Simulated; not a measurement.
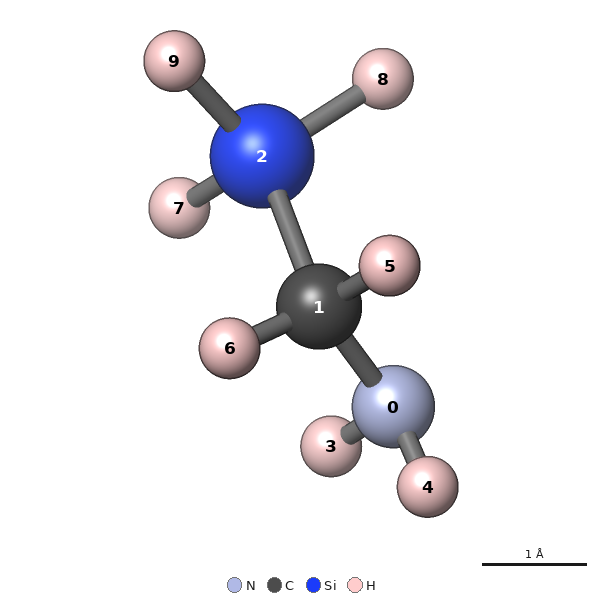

Starting geometry of the run. Atoms are numbered from 0, in the order of the input.

Input:

```yaml
crystal:
  periodic: [false, false, false]
  atoms:
    - {symbol: N, position_ang: [-1.304451, 0.523252, -0.537141]}
    - {symbol: C, position_ang: [0.143619, 0.583329, -0.376313]}
    - {symbol: Si, position_ang: [0.717243, -0.746708, 0.827504]}
    - {symbol: H, position_ang: [-1.586760, -0.361350, -0.939366]}
    - {symbol: H, position_ang: [-1.636303, 1.251546, -1.156883]}
    - {symbol: H, position_ang: [0.409640, 1.550304, 0.064318]}
    - {symbol: H, position_ang: [0.719706, 0.502924, -1.312094]}
    - {symbol: H, position_ang: [0.237295, -2.077478, 0.358747]}
    - {symbol: H, position_ang: [0.178303, -0.501442, 2.189645]}
    - {symbol: H, position_ang: [2.204708, -0.775377, 0.884482]}
basis:
  gaussian: {orbitals: def2-SVP}
hamiltonian: {xc: {name: PBE}}
correlation: {method: rpa}
md: {timestep: 1 fs, n_steps: 50, ensemble: nve, temperature: 1000, initial_velocities: maxwell_boltzmann, seed: 566}
```

Command:

```sh
dft run in.yaml --threads 2 --pin off --events-out ev --progress --plain --max-ram 4352MiB
```

Output:

```
Error: forces are implemented only for Hartree–Fock and Kohn–Sham states of molecules, for MP2, coupled cluster and FCI on these and for active spaces without a correction or with SC-NEVPT2: ask for no forces
```

The input was rejected before any iteration.

Run time: the run behind this (10 atoms in its input) lasted 0.05 s of wall time on 2 threads of Arm Neoverse V2. The host was shared, and the program was a development build.
